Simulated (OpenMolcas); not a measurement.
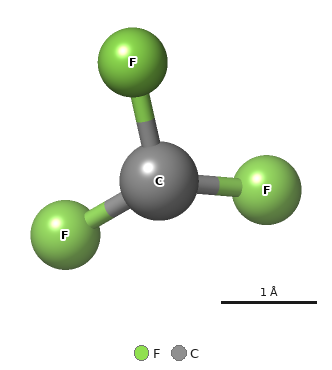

**Figure 1.** The structure (ball-and-stick view, seen at a tilt). Bond lengths as drawn: C–F 1.31 Å.

CF3: single-point calculation (part 1 of 4)

System: CF3, multiplicity 2, SMILES F[C](F)F.
Method: HF/ANO-XS-VDZP, UHF, DKH2 (OpenMolcas 26.06).

The geometry comes from this level: PBE0-D4/def2-TZVP.

### The input
```
&GATEWAY
 Coord
 4
 angstrom
 F       -1.227500       0.024900       0.265400
 C       -0.039500      -0.059500      -0.286700
 F        0.658900      -1.044900       0.227300
 F        0.608100       1.079500      -0.205900
 Basis=ANO-XS-VDZP
 Group=NoSym
 RICD

&SEWARD
 Relativistic=R02E00

&SCF
 UHF
 Spin=2
 Scramble=0.25
 PrOrbitals=0
```

Hardware: 1 thread of Arm Neoverse V2, 24 GiB of memory available, shared host.

Run as:
```bash
export MOLCAS_MEM=1860
pymolcas step1.inp > step1.log
```

### What the program printed
```
--- Start Module: gateway ---

                                              &GATEWAY

                       available to each process: 1.9 GB of memory, 1 thread

++    Symmetry information:
      ---------------------

                    Character Table for C1

                             E
                    a        1  x, y, xy, Rz, z, xz, Ry, yz, Rx, I
--

++    Basis set information:
      ----------------------

      Basis set label: F.ANO-XS...3S2P1D.

      Electronic valence basis set:
      ------------------
      Associated Effective Charge   9.000000 au
      Associated Actual Charge      9.000000 au
      Nuclear Model: Finite nucleus - Gaussian distribution
        Gaussian exponent, Xi/bohr**(-2):  5.35469E+08

      Shell  nPrim  nBasis  Cartesian Spherical Contaminant
         s       8       3        X
         p       4       2        X
         d       1       1                 X

      Basis set label: C.ANO-XS...3S2P1D.

      Electronic valence basis set:
      ------------------
      Associated Effective Charge   6.000000 au
      Associated Actual Charge      6.000000 au
      Nuclear Model: Finite nucleus - Gaussian distribution
        Gaussian exponent, Xi/bohr**(-2):  6.80775E+08

      Shell  nPrim  nBasis  Cartesian Spherical Contaminant
         s       8       3        X
         p       4       2        X
         d       1       1                 X

      Basis set label: F.ANO-XS...3S2P1D.

      Electronic valence basis set:
      ------------------
      Associated Effective Charge   9.000000 au
      Associated Actual Charge      9.000000 au
      Nuclear Model: Finite nucleus - Gaussian distribution
        Gaussian exponent, Xi/bohr**(-2):  5.35469E+08

      Shell  nPrim  nBasis  Cartesian Spherical Contaminant
         s       8       3        X
         p       4       2        X
         d       1       1                 X
--

++    Molecular structure info:
      -------------------------

                    ************************************************
                    **** Cartesian Coordinates / bohr, angstrom ****
                    ************************************************

     Center  Label                x              y              z                     x              y              z
        1      F1              -2.319639       0.047054       0.501533             -1.227500       0.024900       0.265400
        2      C2              -0.074644      -0.112439      -0.541784             -0.039500      -0.059500      -0.286700
        3      F3               1.245141      -1.974575       0.429535              0.658900      -1.044900       0.227300
        4      F4               1.149142       2.039959      -0.389095              0.608100       1.079500      -0.205900

                    ***************************************
                    *    InterNuclear Distances / bohr    *
                    ***************************************

               1 F1            2 C2            3 F3            4 F4
    1 F1       0.000000
    2 C2       2.480716        0.000000
    3 F3       4.098758        2.480493        0.000000
    4 F4       4.098455        2.480682        4.098275        0.000000

                    *******************************************
                    *    InterNuclear Distances / angstrom    *
                    *******************************************

               1 F1            2 C2            3 F3            4 F4
    1 F1       0.000000
    2 C2       1.312738        0.000000
    3 F3       2.168969        1.312620        0.000000
    4 F4       2.168809        1.312721        2.168713        0.000000

                    **************************************
                    *    Valence Bond Angles / degree    *
                    **************************************
                          Atom centers                 Phi
                      1 F1       2 C2       3 F3       111.41
                      1 F1       2 C2       4 F4       111.39
                      3 F3       2 C2       4 F4       111.39
--

            Nuclear Potential Energy            124.59602650 au

--- Stop Module: gateway /rc=_RC_ALL_IS_WELL_ ---

--- Start Module: seward ---

                                              &SEWARD

                       available to each process: 1.9 GB of memory, 1 thread

               SEWARD will generate:
                  Multipole Moment integrals up to order  2
                  Kinetic Energy integrals
                  Nuclear Attraction integrals (finite nuclei - Gaussian type)
                  One-Electron Hamiltonian integrals
                  Velocity integrals
                  Relativistic Douglas-Kroll-Hess integrals:
                    - Parametrization         : EXP
                    - DKH order of Hamiltonian: 2
                    - DKH order of Properties : 0
                         - multipole moment operators
                         - electric potential operators
                         - contact operators
                  Orbital angular momentum around (  0.0076   0.0114   0.0550 )
                  Velocity quadrupole around (  0.0076   0.0114   0.0550 )
                  RI decomposed two-electron repulsion integrals stored Cholesky style
                   - acCD auxiliary basis
                   - CD Threshold:   1.00E-04

                   Integrals are discarded if absolute value <: 1.00E-14
                   Integral cutoff threshold is set to       <: 1.00E-16

            Nuclear Potential Energy            124.59602650 au

      Basis set specifications :
      Symmetry species         a
      Basis functions           56

--- Stop Module: seward /rc=_RC_ALL_IS_WELL_ ---

--- Start Module: scf ---

                                                &SCF

                       available to each process: 1.9 GB of memory, 1 thread

++    Input section:
      --------------

      Header of the integral files:

      Cartesian coordinates in angstrom:
      -----------------------------------------------------
      No.  Label        X            Y            Z
      -----------------------------------------------------
       1   F1        -1.22750000   0.02490000   0.26540000
       2   C2        -0.03950000  -0.05950000  -0.28670000
       3   F3         0.65890000  -1.04490000   0.22730000
       4   F4         0.60810000   1.07950000  -0.20590000
      -----------------------------------------------------
      Nuclear repulsion energy =  124.59602650
--

++    Orbital specifications:
      -----------------------

      Symmetry species               1
                                     a
      Frozen orbitals                0
      Occupied orbitals alpha       17
      Occupied orbitals beta        16
      Secondary orbitals alpha      39
      Secondary orbitals beta       40
      Deleted orbitals               0
      Total number of orbitals      56
      Number of basis functions     56
--

      Molecular charge                           0.000

++    Optimization specifications:
      ----------------------------

      SCF Algorithm: LK-RI/DF USCF
      LK screening threshold:                     4.50E-02
      Local-Exchange (LK) algorithm.
       - the density matrix is decomposed
      The actual AO density is used
      Number of density matrices in core                 5
      Maximum number of NDDO SCF iterations            400
      Maximum number of HF SCF iterations              400
      Threshold for SCF energy change             1.00E-09
      Threshold for density matrix                1.00E-04
      Threshold for Fock matrix                   1.50E-04
      Threshold for linear dependence             1.00E-09
      Threshold at which DIIS is turned on        1.50E-01
      Maximum depth in the DIIS procedure                5
      Maximum depth in the BFGS Hessian update          30
      Threshold at which QNR/C2DIIS is turned on  7.50E-02
      Threshold for Norm(delta) (QNR/C2DIIS)      1.00E-03
      All orbitals punched on: UHFORB
--

      Input vectors read from INPORB
      Orbital file label: *Guess orbitals
      Start orbitals are scrambled in order to introduce symmetry breaking

++ Convergence information
                               UHF SCF        iterations: Energy and convergence statistics

Iter     Tot. SCF        One-elec.       Two-elec.     Energy      Max Dij or  Max Fij      DNorm      TNorm      AccCon     Time
         Energy          Energy          Energy        Change      Delta Norm                                                in Sec.
   1  -335.930506234  -714.438471668   253.911938931   0.00E+00    4.76E-01*   1.61E-01*    8.39E+00   1.13E+02   None         0.
   2  -328.205457282  -701.032900476   248.231416691   7.73E+00*   2.29E-01*   4.17E-01*    1.34E+01   1.12E+02   EDIIS        0.
   3  -336.322221179  -715.553884802   254.635637120  -8.12E+00*   1.98E-01*   1.16E-01*    8.28E+00   1.13E+02   EDIIS        0.
   4  -336.378516073  -716.776532420   255.801989843  -5.63E-02*   5.82E-02*   5.01E-02*    8.27E+00   1.13E+02   EDIIS        0.
   5  -336.393070108  -715.584436779   254.595340168  -1.46E-02*   3.12E-02*   1.97E-02*    8.25E+00   1.13E+02   c2DIIS       0.
   6  -336.399618908  -716.136735065   255.141089653  -6.55E-03*   3.08E-02*   6.07E-03*    8.24E+00   1.13E+02   QNRc2DIIS    0.
   7  -336.400001838  -716.099863370   255.103835028  -3.83E-04*   4.10E-02*   3.81E-03*    8.24E+00   1.13E+02   QNRc2DIIS    0.
   8  -336.400173673  -716.142643885   255.146443709  -1.72E-04*   6.11E-03*   1.07E-03*    8.24E+00   1.13E+02   QNRc2DIIS    0.
   9  -336.400185170  -716.117073548   255.120861875  -1.15E-05*   3.48E-03*   5.58E-04*    8.24E+00   1.13E+02   QNRc2DIIS    0.
  10  -336.400188534  -716.123343653   255.127128615  -3.36E-06*   8.48E-04    9.13E-05     8.24E+00   1.13E+02   QNRc2DIIS    0.
  11  -336.400188722  -716.126226182   255.130010956  -1.88E-07*   3.73E-04    3.79E-05     8.24E+00   1.13E+02   QNRc2DIIS    0.
  12  -336.400188754  -716.125368645   255.129153388  -3.13E-08*   9.50E-05    9.57E-06     8.24E+00   1.13E+02   QNRc2DIIS    0.
  13  -336.400188756  -716.125267790   255.129052531  -2.28E-09*   3.12E-05    3.21E-06     8.24E+00   1.13E+02   QNRc2DIIS    0.
  14  -336.400188756  -716.125272001   255.129056742  -2.26E-10    9.57E-06    9.38E-07     8.24E+00   1.13E+02   QNRc2DIIS    0.

       Convergence after  14 Iterations
--

 *****************************************************************************************************************************
 *                                             SCF/KS-DFT Program, Final results                                             *
 *                                                       Final Results                                                       *
 *****************************************************************************************************************************

::    Total SCF energy                               -336.4001887563
      One-electron energy                            -716.1252720010
      Two-electron energy                             255.1290567416
      Nuclear repulsion energy                        124.5960265032
      Kinetic energy (interpolated)                   338.2404053537
      Virial theorem                                    0.9945594418
      Total spin, S(S+1)                                0.7541898763
      Total spin, S                                     0.5020927484
      Max non-diagonal density matrix element           0.0000022892
      Max non-diagonal Fock matrix element              0.0000004354

      No orbitals printed

++    Static properties:
      ------------------

      LoProp Charges per center

                   F1       C2       F3       F4
      Nuclear      9.0000   6.0000   9.0000   9.0000
      Electronic  -9.2831  -5.1507  -9.2831  -9.2831

      Total       -0.2831   0.8493  -0.2831  -0.2831
--

      No orbitals printed

++    Molecular charges:
      ------------------

      Mulliken charges per centre
      ---------------------------

                            F1                      C2                      F3                      F4
                     alpha        beta       alpha        beta       alpha        beta       alpha        beta
      Total        4.6285      4.5900      3.1146      2.2299      4.6284      4.5900      4.6285      4.5901
      Total              9.2185                  5.3445                  9.2184                  9.2185

      Charge           -0.2185                  0.6555                 -0.2184                 -0.2185

      Total electronic charge=   33.000000

      Total            charge=   -0.000000
--

++    Static properties:
      ------------------

      LoProp Charges per center

                   F1       C2       F3       F4
      Nuclear      9.0000   6.0000   9.0000   9.0000
      Electronic  -9.2831  -5.1507  -9.2831  -9.2831

      Total       -0.2831   0.8493  -0.2831  -0.2831
--

++    Natural Bond Order analysis
      ---------------------------
      Based on LoProp computed density
      -------------------------------------------------------------------------------------
      Atom A       Atom B       Bond Order
      -------------------------------------------------------------------------------------
      NBO located      1.000 non-bonded electrons on atom F1
      NBO located      0.987 non-bonded electrons on atom F1
      NBO located      0.993 non-bonded electrons on atom C2
      NBO located      1.000 non-bonded electrons on atom F3
      NBO located      1.000 non-bonded electrons on atom F4
      NBO located      0.977 non-bonded electrons on atom F4
      The remaining   11.434 electrons are to be considered as diffuse
--

++    Molecular orbitals:
      -------------------

      Title: Natural orbitals

      Molecular orbitals for symmetry species 1: a

          Orbital            1         2         3         4         5         6         7         8         9        10
          Energy          -26.3533  -26.3470  -26.3504  -11.4482   -0.6649   -0.7791   -0.7835   -1.5356   -1.5353   -1.7390
          Occ. No.          2.0000    2.0000    2.0000    2.0000    2.0000    2.0000    2.0000    2.0000    2.0000    2.0000
```
